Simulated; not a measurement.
# Layer-resolved density of states of Li/Co(0001)

The density of states of Li/Co(0001), projected onto the atoms of each layer (PBE, 6 × 6 k-points in the plane). Symbols along the top name the layers, the dashed line is the Fermi level. The brightest or darkest 1 % of values share one colour.

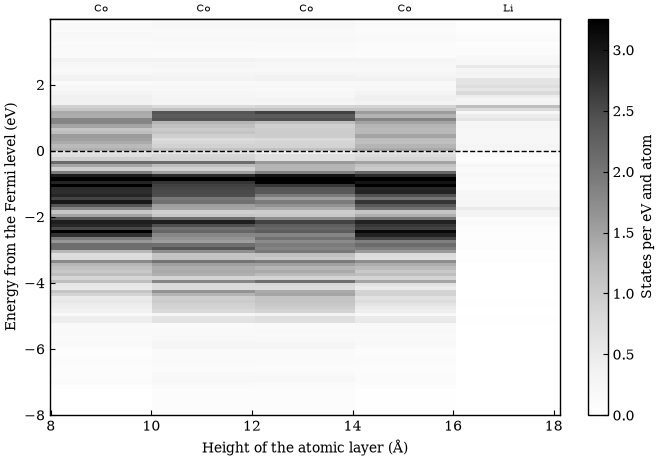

Within 1 eV of the Fermi level the Co layers at 9.0 and 15.0 Å have the most states, 1.64 per eV and atom, and the Li layer at 17.1 Å (one atom a cell, where full layers have four) the fewest, 0.21. There is one Li atom to 21.8 Å² of surface. Li sits on the upper face alone, in fcc hollows; whether it would rather sit elsewhere isn't told here. The lower face is bare.

Values given without a source come from calculations.

Cost of the run (relaxation of atoms and DOS, PBE, spin-polarised, LiCo16, 17 atoms, k-mesh 6×6×1, cutoff 420 eV): 5.2 min of wall time on 4 threads of Arm Neoverse V1, shared host.
